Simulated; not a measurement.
# Single-point calculation of Ge

The run: single-point calculation of Ge (2 atoms in the cell). Method and program: DFT, r2SCAN, plane waves, PAW, spin-polarised.

Figures and captions count atoms from 1; the log counts them from 0 in places.

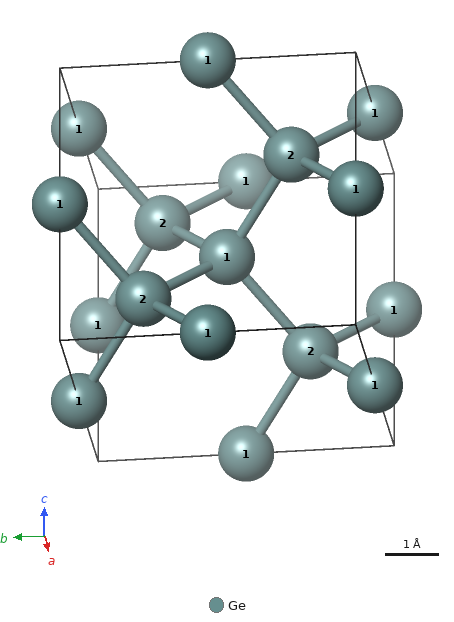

**Figure 1.** The input geometry (ball-and-stick view of the cell 4 times as large as that of the calculation, set on its symmetry axes, seen at an oblique angle; atoms are numbered from 1 in the order of the input).

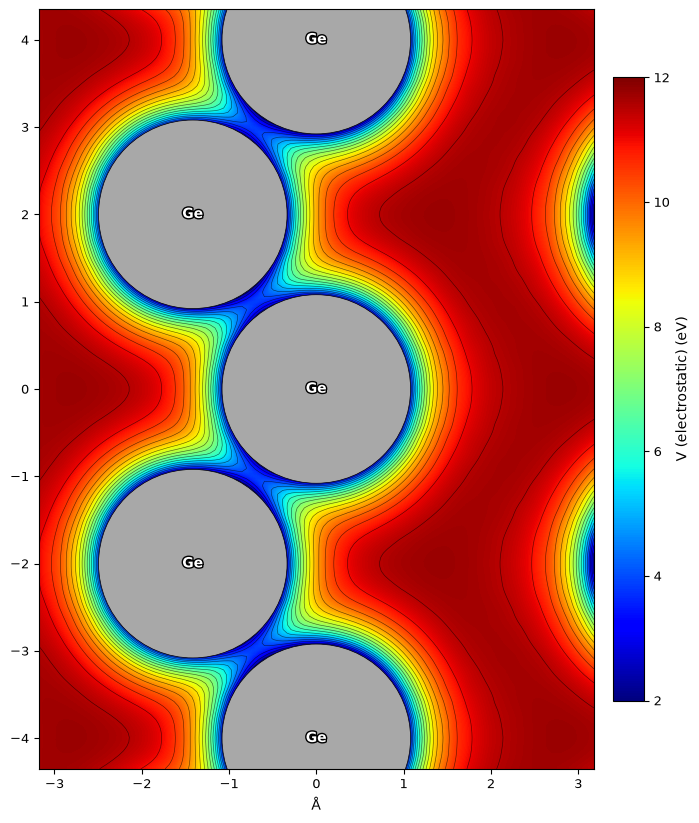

**Figure 2.** Electrostatic potential (local pseudopotential plus Hartree) felt by an electron on the (011) plane of the conventional cell. Grey discs, where drawn, cover atomic cores. Atoms in the plane: Ge. Outside the cores the potential energy rises away from the atoms and is highest about 2.4 Å from the nearest atoms; outside the discs it spans about 9 eV, and its zero is arbitrary. The fields are those of the smooth PAW valence density.

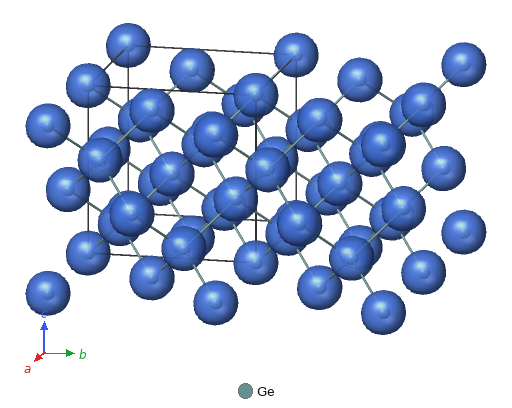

**Figure 3.** Isosurface of the valence charge density (pseudo) at 1 e/Å³ (blue), seen slightly off an axis. Sticks mark near contacts. The outline is the cell set on symmetry axes. At this value the density breaks into separate islands; it holds about 70 % of the electrons treated as valence (semicore included). It is pinched off along the Ge–Ge (2.45 Å) contacts. On the grid the lowest density along these lines, outside the cores, is 0.52 e/Å³ (Ge–Ge, 2.45 Å).

The input and output of the run follow.

Input:
```yaml
crystal:
  lattice:
    - [0.0, 2.8300005411, 2.8300005411]
    - [2.8300005411, 0.0, 2.8300005411]
    - [2.8300005411, 2.8300005411, 0.0]
  atoms:
    - { symbol: Ge, position: [0.5, 0.5, 0.5] }
    - { symbol: Ge, position: [0.75, 0.75, 0.75] }
basis:
  ecutwfc: "550 eV"
  ecutrho_ratio: 4
kpoints:
  mp_grid: { grid: [10, 10, 10] }
hamiltonian:
  xc: r2scan
scf:
  occupations: { method: gaussian, width: 0.05 }
  n_extra_bands: 1
output:
  forces: true
  stress: true
  write_density: true
  write_potential: true
  elf: true
  volumetric_format: npy
magnetization:
  spin_polarized: true
```

Command:
```bash
dft run input.yaml --threads 4 --pin off --max-ram 9216MiB --backend cpu --events-out ev --progress --plain --runs-dir out
```

Log:
```
scf.n_extra_bands = 1 over 14 filled bands (N_el = 28.0): the run solves 15 bands
Engine: dft, aarch64-unknown-linux-gnu
Pseudopotentials: kind: paw
Pseudopotential: Ge, paw, valence charge 14, recommended cutoff 500 eV (meta_gga), Ge.paw
Functional definition: r2SCAN
  parameter k0 = 0.174
  parameter k1 = 0.065
  parameter a1 = 4.9479
  exchange = r2scan_x(k0 = k0, k1 = k1, a1 = a1)
  correlation = r2scan_c
Crystal: 2 atoms, lattice volume = 45.330 Å³
Basis set: ecut = 550 eV, 1363 PW (Γ), exchange–correlation on 128×128×128 points (64 copies of the dense FFT grid, shifted against one another)
Bands: 15, of which v1, the nominal top of the filled ones, is band 14 counted from 1 (13 counted from 0)
Symmetry: 48 space group operations
Space group: Fd-3m (ITA 227), of the structure as read, at distance tolerance 3.6e-5 Å
k-points: 47 of 1000
Non-local potential: Ge, projectors of the file, l = 0: 2, l = 1: 2, l = 2: 3, l = 3: 1
PAW form: soft (Blöchl's): semilocal exchange-correlation on the pseudo side does not see the compensation charge
PAW frozen core: Ge, regenerated for the run's functional (the file was generated under x = pbe(κ = 0.804, μ = 0.2195149727645171), c = pbe(β = 0.06672455060314922))
PAW one-centre angular grid: Ge, 590 points (default); XC on 160 Gauss nodes
Initial density: superposition of atomic densities (chi_scale 0.1, normalization cell)
Initial wavefunctions: pseudopotential atomic-orbital guess
Functional: x = r2scan, c = r2scan; τ floored in thin density (d = 2e-4 eV/Å³)
iter 1 solved again at ethr=1.67e-3 eV; its pass at ethr=3.10e-3 eV (dr2=4.68e-1 eV) is discarded
SCF iter   1: F=—  HF=-8605.240561 eV  |F-HF|=—  |Δ(HF+E_count)|=         —  Δρ=1.81e-2 (↑1.81e-2 ↓1.62e-2)  dr2=3.60e-1  dr2_τ=1.41e-3  dr2_m=1.49e-2  M=0.464 μB ∫|m|=0.464 μB  ethr=1.67e-3  ⟨swp⟩=1.0  Hψ=4207  notcnv=0
Mixer restart at iter 1: flushing history
SCF iter   2: F=—  HF=-8605.716620 eV  |F-HF|=—  |Δ(HF+E_count)|=         —  Δρ=1.99e-2 (↑1.81e-2 ↓1.99e-2)  dr2=4.72e-1  dr2_τ=1.60e-3  dr2_m=1.42e-2  M=0.002 μB ∫|m|=0.025 μB  β_m=0.30  ethr=1.29e-3  ⟨swp⟩=3.0  Hψ=3303  notcnv=0
Mixer restart at iter 2: flushing history
preconditioner: auto → none  [insulator: Δε(μ)=0.121 eV  Ē_g=21.809 eV  σ=0.050 eV  W_gap=0.66  n_scr=14 (ndim 8)  ℏωp=29.2 eV  f_vac=0.000  D(μ)=0.03/eV (n_scr^D=0)  ε∞_Penn≈2.8]
SCF iter   3: F=—  HF=-8605.770440 eV  |F-HF|=—  |Δ(HF+E_count)|=         —  Δρ=1.28e-2 (↑1.28e-2 ↓1.28e-2)  dr2=2.13e-1  dr2_τ=3.45e-4  dr2_m=0.00e0  M=0.000 μB ∫|m|=0.000 μB  β_m=0.30  ethr=1.29e-3  ⟨swp⟩=5.9  Hψ=2637  notcnv=0
SCF iter   4: F=—  HF=-8605.790030 eV  |F-HF|=—  |Δ(HF+E_count)|=   1.96e-2  Δρ=8.95e-3 (↑8.95e-3 ↓8.95e-3)  dr2=1.00e-1  dr2_τ=1.71e-4  dr2_m=0.00e0  M=0.000 μB ∫|m|=0.000 μB  β_m=0.63  ethr=7.60e-4  ⟨swp⟩=1.9  Hψ=1123  notcnv=0
SCF iter   5: F=—  HF=-8605.812645 eV  |F-HF|=—  |Δ(HF+E_count)|=   2.26e-2  Δρ=7.29e-4 (↑7.29e-4 ↓7.29e-4)  dr2=2.59e-4  dr2_τ=1.69e-6  dr2_m=0.00e0  M=0.000 μB ∫|m|=0.000 μB  β_m=0.66  ethr=3.57e-4  ⟨swp⟩=2.6  Hψ=917  notcnv=0
SCF iter   6: F=—  HF=-8605.812656 eV  |F-HF|=—  |Δ(HF+E_count)|=   1.09e-5  Δρ=1.46e-4 (↑1.46e-4 ↓1.46e-4)  dr2=3.23e-5  dr2_τ=1.33e-7  dr2_m=0.00e0  M=0.000 μB ∫|m|=0.000 μB  β_m=0.63  ethr=9.24e-7  ⟨swp⟩=2.0  Hψ=1363  notcnv=0
SCF iter   7: F=—  HF=-8605.812637 eV  |F-HF|=—  |Δ(HF+E_count)|=   1.88e-5  Δρ=1.94e-5 (↑1.94e-5 ↓1.94e-5)  dr2=1.95e-7  dr2_τ=2.66e-9  dr2_m=0.00e0  M=0.000 μB ∫|m|=0.000 μB  β_m=0.76  ethr=1.15e-7  ⟨swp⟩=2.0  Hψ=1363  notcnv=0
SCF iter   8: F=-8605.812637 eV  HF=-8605.812637 eV  |F-HF|=5.98e-9  |Δ(HF+E_count)|=   2.17e-7  Δρ=3.23e-6 (↑3.23e-6 ↓3.23e-6)  dr2=6.42e-9  dr2_τ=4.47e-11  dr2_m=0.00e0  M=0.000 μB ∫|m|=0.000 μB  ethr=3.57e-10  ⟨swp⟩=8.6  Hψ=5567  notcnv=0
SCF 1 converged in 8 iterations: F = -8605.812637 eV  dr2 = 6.42e-9
  greatest PAW one-centre occupation: 0.998 electrons in one spin orbital (limit 2), on the Ge atom at site 1 (counted from 0), in its partial waves of l = 2
SCF converged after 8 iterations
Magnetization: 0.0000 μB (14.0000 up, 14.0000 down)
Absolute magnetization: 0.0000 μB (∫|ρ↑−ρ↓|)
Spin contamination: 0.0000 ħ² per cell (⟨S²⟩ above its minimum at these occupations)
Per-site moments (μB) at R_I (Å): [(0.0, 1.0109765990429767), (0.0, 1.0109765990429767)]
Free energy (F): -8605.812637 eV
Harris-Foulkes:  -8605.812637 eV  (|F-HF|=5.98e-9)
Internal energy: -8605.812637 eV  (E = F + TS)
E sigma→0 (E₀):  -8605.812637 eV
Fermi energy:    8.582166 eV
--- Per-component energies (eV) ---
  E_band       = -318.107226
  E_kinetic    = 222.150658
  E_local      = -4945.866663  (includes V_loc(G=0)·N_el)
  E_nonlocal   = 840.241760
  E_hartree    = 2172.652817
  E_xc         = -138.294144
  E_vxc        = -135.936474  (∫ρ·V_xc dr)
  E_paw        = -4068.426426  (= ΣΔE_a)
  E_vpaw       = -651.628729  (= ΣTr[D̂ρ^β])
  E_aug_tail   = 0.000113  (compensation charges beyond the density's cutoff)
  E_vtau       = 7.628804  (kinetic-family band-sum trace: ∫τ·v_τ [+ j·A + Jᵃ·Aᵃ] dr)
  E_ewald      = -2686.099220
  E_core_change = -2.171532  (= ΣΔE_core)
  E_smearing   = -0.000000  (= −TS)
  E_closure    = -0.000000  (closes the sum)
  Σ components = -8605.812637   (vs F -8605.812637, Δ=0.00e0)
--- Forces (eV/Å), atoms counted from 1 ---
  atom   1  Ge    -0.00000000    -0.00000000     0.00000000
  atom   2  Ge    -0.00000000     0.00000000     0.00000000
  max |Σ_I F_I| component: 8.33e-17 eV/Å
--- Stress (GPa, compression-positive) ---
        0.562164      -0.000000      -0.000000
       -0.000000       0.562164       0.000000
        0.000000      -0.000000       0.562164
  P = ⅓ Tr σ = 0.5622 GPa (5.622 kbar)
--- Band table (eV; the first three rows and the last of 94) ---
  k-point 0 ↑: bands = ["-17.0541", "-17.0541", "-17.0541", "-17.0147", "-17.0147", "-16.7952", "-16.7952", "-16.7952", "-16.7762", "-16.7762", "-4.9274", "8.3628", "8.3628", "8.3628", "8.7954"]
  k-point 1 ↑: bands = ["-17.0600", "-17.0600", "-17.0524", "-17.0063", "-17.0063", "-16.8029", "-16.8029", "-16.7972", "-16.7697", "-16.7697", "-4.7994", "6.5504", "8.1217", "8.1217", "9.6772"]
  k-point 2 ↑: bands = ["-17.0694", "-17.0694", "-17.0478", "-16.9913", "-16.9913", "-16.8145", "-16.8145", "-16.8024", "-16.7610", "-16.7610", "-4.4224", "4.4996", "7.6574", "7.6574", "9.4966"]
  k-point 46 ↓: bands = ["-17.1027", "-17.1027", "-16.9606", "-16.9606", "-16.8991", "-16.8991", "-16.8644", "-16.8644", "-16.7247", "-16.7247", "-0.7508", "-0.7508", "4.3805", "4.3805", "12.0575"]
```

File rho_z.tsv:
```
# z_ang	rho[e/angstrom^3]	rho_spin[e/angstrom^3]
# format = dft-planar-average/11
# lattice	0.000000000	2.830000541	2.830000541
# lattice	2.830000541	0.000000000	2.830000541
# lattice	2.830000541	2.830000541	0.000000000
# sites	2
# site	32	2.830000541	2.830000541	2.830000541
# site	32	4.245000812	4.245000812	4.245000812
0.000000	1.380948e-1	0.000000e0
0.125070	1.217068e-1	0.000000e0
0.250139	1.114977e-1	0.000000e0
0.375209	1.056535e-1	0.000000e0
0.500278	1.037351e-1	0.000000e0
0.625348	1.056535e-1	0.000000e0
0.750417	1.114977e-1	0.000000e0
0.875487	1.217068e-1	0.000000e0
1.000556	1.380948e-1	0.000000e0
1.125626	1.646578e-1	0.000000e0
1.250695	2.087881e-1	0.000000e0
1.375765	2.868158e-1	0.000000e0
1.500834	4.291815e-1	0.000000e0
1.625904	6.690553e-1	0.000000e0
1.750974	9.986693e-1	0.000000e0
1.876043	1.318922e0	0.000000e0
2.001113	1.472215e0	0.000000e0
2.126182	1.380005e0	0.000000e0
2.251252	1.129732e0	0.000000e0
2.376321	8.946805e-1	0.000000e0
2.501391	8.029005e-1	0.000000e0
2.626460	8.946805e-1	0.000000e0
2.751530	1.129732e0	0.000000e0
2.876599	1.380005e0	0.000000e0
3.001669	1.472215e0	0.000000e0
3.126738	1.318922e0	0.000000e0
3.251808	9.986693e-1	0.000000e0
3.376877	6.690553e-1	0.000000e0
3.501947	4.291815e-1	0.000000e0
3.627017	2.868158e-1	0.000000e0
3.752086	2.087881e-1	0.000000e0
3.877156	1.646578e-1	0.000000e0
```

File v_z.tsv:
```
# z_ang	v_es[eV]	v_tot_up[eV]	v_tot_dn[eV]
# format = dft-planar-average/11
# xc	r2scan
# density_cutoff_ev	2200
# datasets	Ge=:simpson_from_first_knot:soft:shift=0
# lattice	0.000000000	2.830000541	2.830000541
# lattice	2.830000541	0.000000000	2.830000541
# lattice	2.830000541	2.830000541	0.000000000
# sites	2
# site	32	2.830000541	2.830000541	2.830000541
# site	32	4.245000812	4.245000812	4.245000812
0.000000	8.557892e0	7.927162e-1	7.927162e-1
0.125070	9.395126e0	1.888215e0	1.888215e0
0.250139	9.951055e0	2.593980e0	2.593980e0
0.375209	1.025390e1	2.992818e0	2.992818e0
0.500278	1.035231e1	3.122372e0	3.122372e0
0.625348	1.025390e1	2.992818e0	2.992818e0
0.750417	9.951055e0	2.593980e0	2.593980e0
0.875487	9.395126e0	1.888215e0	1.888215e0
1.000556	8.557892e0	7.927162e-1	7.927162e-1
1.125626	7.519240e0	-6.687214e-1	-6.687214e-1
1.250695	6.409218e0	-2.280804e0	-2.280804e0
1.375765	5.314641e0	-3.921276e0	-3.921276e0
1.500834	4.266230e0	-5.566037e0	-5.566037e0
1.625904	3.274497e0	-7.109018e0	-7.109018e0
1.750974	2.348808e0	-8.517990e0	-8.517990e0
1.876043	1.461364e0	-9.866549e0	-9.866549e0
2.001113	5.913405e-1	-1.114803e1	-1.114803e1
2.126182	-1.900010e-1	-1.224925e1	-1.224925e1
2.251252	-7.778107e-1	-1.305383e1	-1.305383e1
2.376321	-1.121796e0	-1.352485e1	-1.352485e1
2.501391	-1.231942e0	-1.367976e1	-1.367976e1
2.626460	-1.121796e0	-1.352485e1	-1.352485e1
2.751530	-7.778107e-1	-1.305383e1	-1.305383e1
2.876599	-1.900010e-1	-1.224925e1	-1.224925e1
3.001669	5.913405e-1	-1.114803e1	-1.114803e1
3.126738	1.461364e0	-9.866549e0	-9.866549e0
3.251808	2.348808e0	-8.517990e0	-8.517990e0
3.376877	3.274497e0	-7.109018e0	-7.109018e0
3.501947	4.266230e0	-5.566037e0	-5.566037e0
3.627017	5.314641e0	-3.921276e0	-3.921276e0
3.752086	6.409218e0	-2.280804e0	-2.280804e0
3.877156	7.519240e0	-6.687214e-1	-6.687214e-1
```

Results in brief:

- outcome: converged
- space group (tolerance 0.01 Å): Fd-3m (227)
- electrons treated: 28
- free energy: −8605.8126 eV
- Fermi energy: 8.582 eV
- gap on the k-point mesh: 0.43 eV
- net moment of the cell: 0.00 μB
- integrated absolute moment: 0.00 μB
- pressure: 0.56 GPa
- largest force (length of the vector): under 0.001 eV/Å
- hardware: 4 threads of Arm Neoverse V2, 24 GiB of memory available, shared host
- wall time: 2.4 s (CPU time 8.3 s)
- peak memory: 0.52 GiB

Remarks:

Settings chosen away from the usual ones: magnetization = {"spin_polarized": true}, scf.n_extra_bands = 1, basis.ecutwfc = "550 eV". The program warns: spin is on but no starting moments are given.
